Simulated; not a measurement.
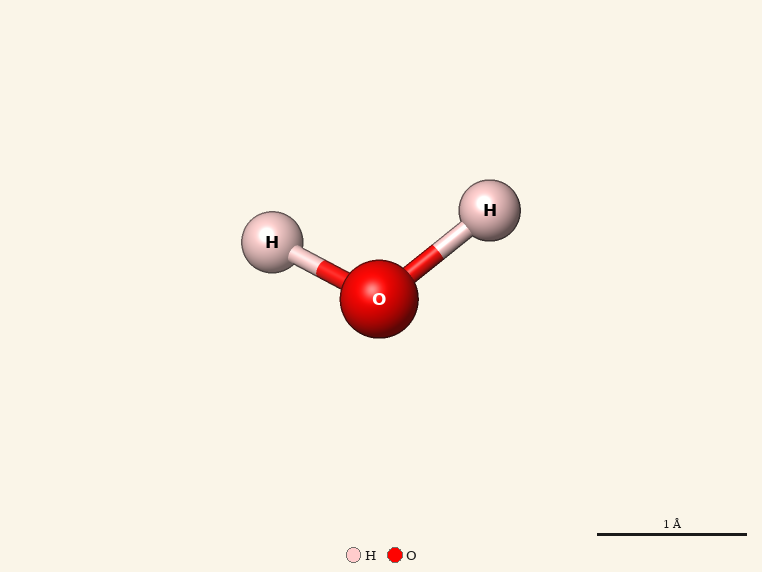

The geometry was computed by an optimisation with PBE0-D4/def2-TZVP.

What does the picture show?

It has 3 atoms: 2 hydrogen and 1 oxygen (H2O). The point group is C2v. Coordination: 1 O bent.

The parts below concern this one geometry. Atoms keep their numbers from picture to picture.

## Shape

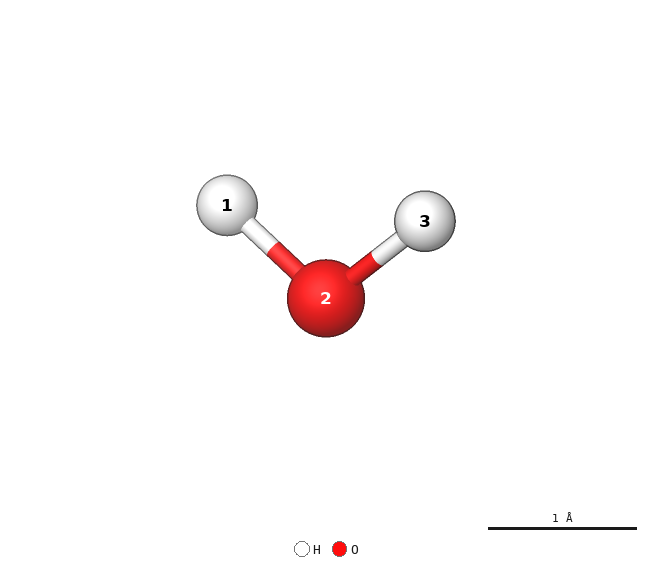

What are the angles H1–O2–H3?

```
   angle  degrees
H1–O2–H3    105.0
```

## Electronic properties

Properties computed with RKS PBE0-D4/def2-TZVP.

> Estimate the dipole moment.

2.07 D.

> Give the harmonic zero-point energy at this level.

56.4 kJ/mol.

## Charges

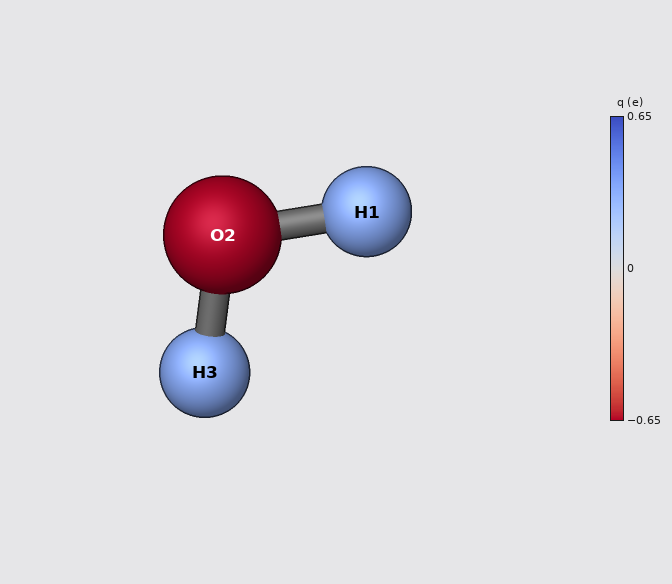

Atoms are coloured by their Mulliken charges. Method: RKS PBE0-D4/def2-TZVP.

Give the Mulliken charges atom by atom.

| atom | value (e) |
| --- | --- |
| H1 | 0.32 |
| O2 | −0.65 |
| H3 | 0.32 |

## Vibrations

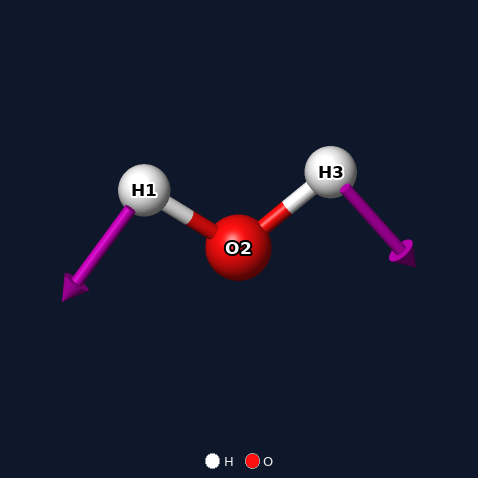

The arrows show one normal mode. Harmonic vibrations computed with RKS PBE0-D4/def2-TZVP at a stationary point of the same level.

> What kind of motion is it?

Mostly H–O–H bending.

> At what wavenumber does it lie?

1623 cm⁻¹; it is mode 1 of 3 counted from the lowest.

Mulliken values depend strongly on the basis set and can even reverse the polarity of a bond.

Wall time of the runs with 3 atoms in the input: PBE0-D4/def2-TZVP relaxation, 1.4 s; PBE0-D4/def2-TZVP vibrational analysis, 1.5 s. They ran on 4 threads of Intel Xeon at 2.5 GHz. Launch command: `dft run in.yaml --threads 4 --pin off --events-out ev --progress --plain --max-ram 9574MiB`. Each time covers all that its run computed. The hosts were shared, and the program was a development build.
